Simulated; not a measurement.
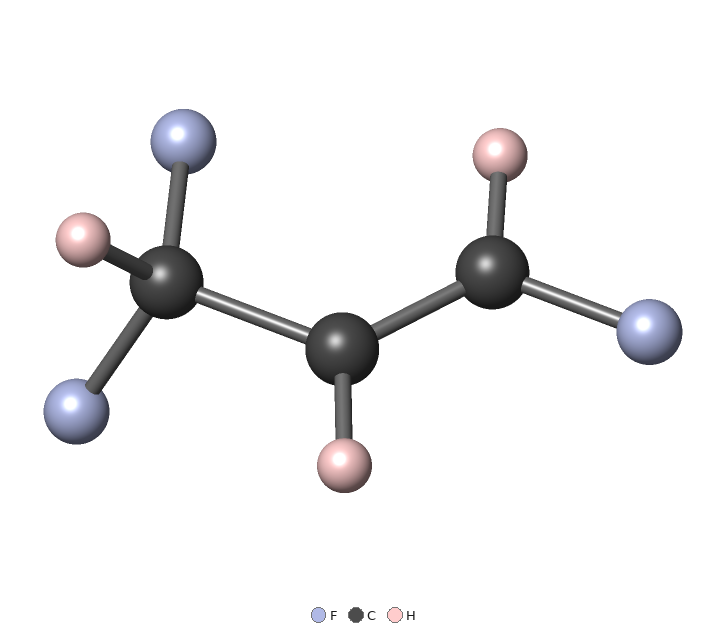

The picture comes from a calculation with the program.

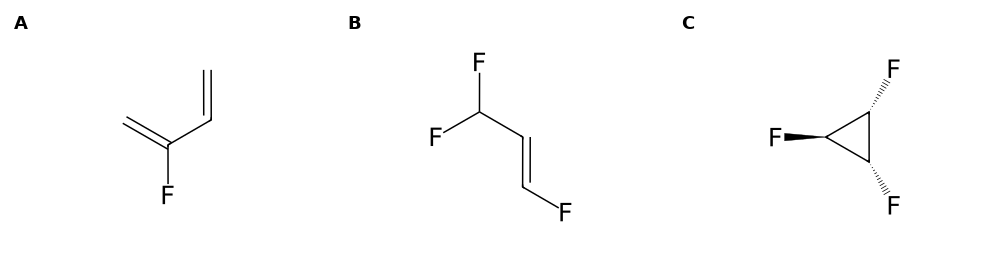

Question: Which structural formula matches the 3D model?

Answer: B, `F/C=C/C(F)F`.

Timing: 3 timed runs behind this (inputs of 9 to 10 atoms) needed 6 to 15 s of wall time each, on 4 threads of Arm Neoverse V1 or Arm Neoverse V2. The hosts were shared with other jobs. The program was a development build.
